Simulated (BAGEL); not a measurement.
# One shape, several levels: doublet CHFGaNO+

Aim: a comparison of 3 runs (UHF/3-21G, ROHF/6-31G*, ROHF/def2-SVP) of doublet CHFGaNO+. 

The results are computed with BAGEL 1.2.2.

2 further runs of the same task are left out: 2 that didn't finish.

## Step 1: The structure to begin with

CHFGaNO+: 6 atoms, total charge +1, spin state doublet. As SMILES of the parent species, `O=C=[N][GaH][F]`. The shape comes from GFN2-xTB, which is rough for such elements, and wasn't checked as a minimum. This is one conformer, not always the lowest. That shape belongs to the parent species and isn't relaxed for this state.

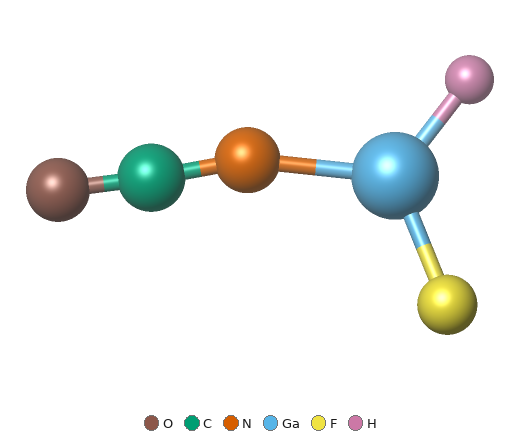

Viewed from a chosen angle; oxygen brown, carbon teal, nitrogen orange, gallium blue, fluorine yellow, hydrogen pink.

## Step 2: The energy at UHF/3-21G (density fitting with qzvpp-jkfit) (run 1)

The input, hf.json:

```json
{ "bagel" : [

{
  "title" : "molecule",
  "basis" : "3-21g",
  "df_basis" : "qzvpp-jkfit",
  "angstrom" : true,
  "geometry" : [
    { "atom" : "O", "xyz" : [    1.437640,   -2.313110,   -0.997580 ] },
    { "atom" : "C", "xyz" : [    0.862090,   -1.445010,   -0.504420 ] },
    { "atom" : "N", "xyz" : [    0.261310,   -0.576280,    0.060040 ] },
    { "atom" : "Ga", "xyz" : [   -0.612290,    0.970460,    0.443730 ] },
    { "atom" : "F", "xyz" : [   -0.751790,    2.151450,   -0.811810 ] },
    { "atom" : "H", "xyz" : [   -1.196960,    1.212480,    1.810040 ] }
  ]
},
{
  "title" : "uhf",
  "charge" : 1,
  "nopen" : 1
},
{
  "title" : "print",
  "file" : "orbitals.molden",
  "orbitals" : true
}

]}
```

The run is started by

```console
$ BAGEL_NUM_THREADS=1 BAGEL hf.json > hf.out
```

Output:

```text
* using 1 threads per process

  ===============================================================
  ===============================================================

  *** Geometry ***

  { "atom" : "O", "xyz" : [      2.716746,     -4.371144,     -1.885153 ] },
  { "atom" : "C", "xyz" : [      1.629114,     -2.730673,     -0.953216 ] },
  { "atom" : "N", "xyz" : [      0.493804,     -1.089011,      0.113459 ] },
  { "atom" : "Ga", "xyz" : [     -1.157060,      1.833904,      0.838528 ] },
  { "atom" : "F", "xyz" : [     -1.420677,      4.065651,     -1.534099 ] },
  { "atom" : "H", "xyz" : [     -2.261927,      2.291255,      3.420480 ] },

  Number of auxiliary basis functions:      590

  Since a DF basis is specified, we compute 2- and 3-index integrals:
    o Being stored without compression. Storage requirement is 0.017 GB

  Number of basis functions:       60
  Number of electrons      :       62

    * METHOD: MOLECULE                             0.61

  *** Open-shell HF ***

  === Nuclear Repulsion ===
   307.8357707005

      * DIIS with orbital gradients will be used.

  === UHF iteration (3-21g) ===
      0      -2179.07968777          0.05112670           0.37
      1      -2179.22085949          0.03874444           0.26
      2      -2179.26682301          0.02928055           0.31
[... 46 lines of this table left out ...]
     49      -2179.32662782          0.00000001           0.31
    * SCF iteration converged.

    * S^2 (UHF) is 0.9129

    * Permanent dipole moment:
           (   -0.849520,     2.090002,    -0.441848) a.u.

    * METHOD: UHF                                 15.50

    * METHOD: PRINT                                0.01

  ===============================================================
```

Run time: 17 s. Hardware: 1 thread of Intel Xeon at 2.50GHz (Skylake/Cascade Lake), shared host.

## Step 3: The energy at ROHF/6-31G(d) (density fitting with qzvpp-jkfit, spherical functions) (run 2)

hf.json: that of step 2 with these lines changed.

```diff
@@ -4,3 +4,3 @@
   "title" : "molecule",
-  "basis" : "3-21g",
+  "basis" : "6-31gs.json",
   "df_basis" : "qzvpp-jkfit",
@@ -17,3 +17,3 @@
 {
-  "title" : "uhf",
+  "title" : "rohf",
   "charge" : 1,
```

The basis set 6-31G* is read from a file made from the Basis Set Exchange's data (not shown).

The run is started by

```console
$ BAGEL_NUM_THREADS=1 BAGEL hf.json > hf.out
```

Output:

```text
* using 1 threads per process

  ===============================================================
  ===============================================================

  *** Geometry ***

  { "atom" : "O", "xyz" : [      2.716746,     -4.371144,     -1.885153 ] },
  { "atom" : "C", "xyz" : [      1.629114,     -2.730673,     -0.953216 ] },
  { "atom" : "N", "xyz" : [      0.493804,     -1.089011,      0.113459 ] },
  { "atom" : "Ga", "xyz" : [     -1.157060,      1.833904,      0.838528 ] },
  { "atom" : "F", "xyz" : [     -1.420677,      4.065651,     -1.534099 ] },
  { "atom" : "H", "xyz" : [     -2.261927,      2.291255,      3.420480 ] },

  Number of auxiliary basis functions:      590

  Since a DF basis is specified, we compute 2- and 3-index integrals:
    o Being stored without compression. Storage requirement is 0.038 GB

  Number of basis functions:       90
  Number of electrons      :       62

    * METHOD: MOLECULE                             0.96

  *** Open-shell HF ***

  === Nuclear Repulsion ===
   307.8357707005

      * DIIS with orbital gradients will be used.

  === ROHF iteration (6-31gs.json) ===
      0      -2189.39704147          0.04544514           0.53
      1      -2189.55156148          0.04146315           0.50
      2      -2189.64513441          0.03273075           0.51
[... 37 lines of this table left out ...]
     40      -2189.85648085          0.00000001           0.47
    * SCF iteration converged.

    * S^2 (ROHF) is 0.7500

    * Permanent dipole moment:
           (   -0.654465,     1.802816,    -0.618482) a.u.

    * METHOD: ROHF                                20.49

    * METHOD: PRINT                                0.02

  ===============================================================
```

Wall time 22 s (1 thread of Intel Xeon at 2.50GHz (Skylake/Cascade Lake), shared host).

## Step 4: A single-point energy at ROHF/def2-SVP (density fitting with qzvpp-jkfit) (run 3)

hf.json: that of step 3 with these lines changed.

```diff
@@ -4,3 +4,3 @@
   "title" : "molecule",
-  "basis" : "6-31gs.json",
+  "basis" : "svp",
   "df_basis" : "qzvpp-jkfit",
```

The run is started by

```console
$ BAGEL_NUM_THREADS=1 BAGEL hf.json > hf.out
```

Output:

```text
* using 1 threads per process

  ===============================================================
  ===============================================================

  *** Geometry ***

  { "atom" : "O", "xyz" : [      2.716746,     -4.371144,     -1.885153 ] },
  { "atom" : "C", "xyz" : [      1.629114,     -2.730673,     -0.953216 ] },
  { "atom" : "N", "xyz" : [      0.493804,     -1.089011,      0.113459 ] },
  { "atom" : "Ga", "xyz" : [     -1.157060,      1.833904,      0.838528 ] },
  { "atom" : "F", "xyz" : [     -1.420677,      4.065651,     -1.534099 ] },
  { "atom" : "H", "xyz" : [     -2.261927,      2.291255,      3.420480 ] },

  Number of auxiliary basis functions:      590

  Since a DF basis is specified, we compute 2- and 3-index integrals:
    o Being stored without compression. Storage requirement is 0.041 GB

  Number of basis functions:       93
  Number of electrons      :       62

    * METHOD: MOLECULE                             0.94

  *** Open-shell HF ***

  === Nuclear Repulsion ===
   307.8357707005

      * DIIS with orbital gradients will be used.

  === ROHF iteration (svp) ===
      0      -2189.30277067          0.03925554           0.49
      1      -2189.45172701          0.03461267           0.51
      2      -2189.53230810          0.02678449           0.54
[... 38 lines of this table left out ...]
     41      -2189.68554352          0.00000001           0.52
    * SCF iteration converged.

    * S^2 (ROHF) is 0.7500

    * Permanent dipole moment:
           (   -0.673427,     1.854921,    -0.636939) a.u.

    * METHOD: ROHF                                20.67

    * METHOD: PRINT                                0.02

  ===============================================================
```

Run time: 22 s. Hardware: 1 thread of Intel Xeon at 2.50GHz (Skylake/Cascade Lake), shared host.

## Step 5: Overview of the runs

```csv
run,level,energy (Eh),⟨S²⟩,wall time
1,UHF/3-21G (density fitting with qzvpp-jkfit),-2179.326628,0.913,17 s
2,"ROHF/6-31G* (density fitting with qzvpp-jkfit, spherical functions)",-2189.856481,0.750,22 s
3,ROHF/def2-SVP (density fitting with qzvpp-jkfit),-2189.685544,0.750,22 s
```

## Step 6: Summary of results

| quantity | value |
| --- | --- |
| run 3: total energy | -2189.68554 Eh |
| run 3: ⟨S²⟩ | 0.750 |

What this shows: Spin contamination of the reference: run 1 ⟨S²⟩ = 0.91. All runs together took 61 s, the longest 22 s.
